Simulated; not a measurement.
# Mg on Mo(100): the work function

The potential energy of an electron, averaged over planes parallel to the surface, for a clean slab of Mo(100) and one with Mg on its upper face (PBE). Zero is each slab's Fermi level.

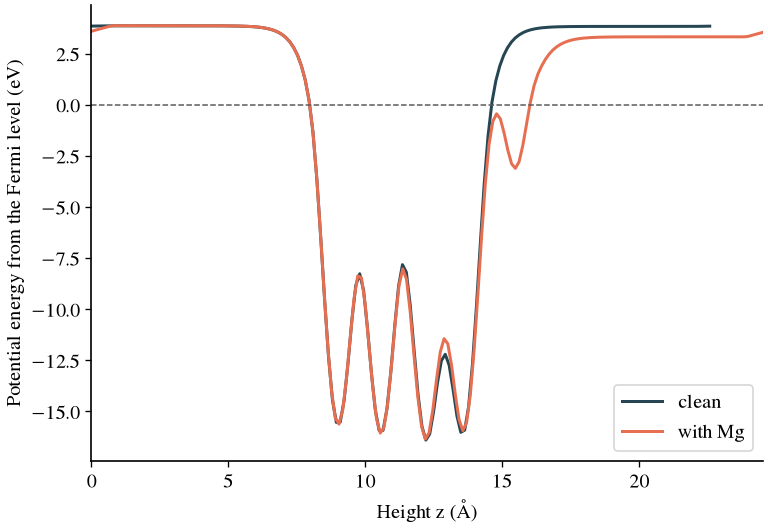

There is one Mg atom to 19.8 Å² of surface. Mg lowers the work function of the covered face from 3.83 to 3.32 eV; the bare lower face of the same slab stays at 3.86 eV. A drop means that the layer carries a dipole with its positive end outwards, of 0.06 e Å for each adsorbate. The slopes at the cell's edges are the counter-step of the dipole correction.

Values given without a source come from calculations.

Run times and hardware (PBE, cutoff 420 eV), all on 4 threads of Arm Neoverse V1, shared host:

| run | formula | atoms | k-mesh | wall time |
| --- | --- | --- | --- | --- |
| relaxation of atoms | Mo | 4 | 12×12×1 | 19 s |
| relaxation of atoms and DOS | MgMo8 | 18 | 6×6×1 | 3.5 min |
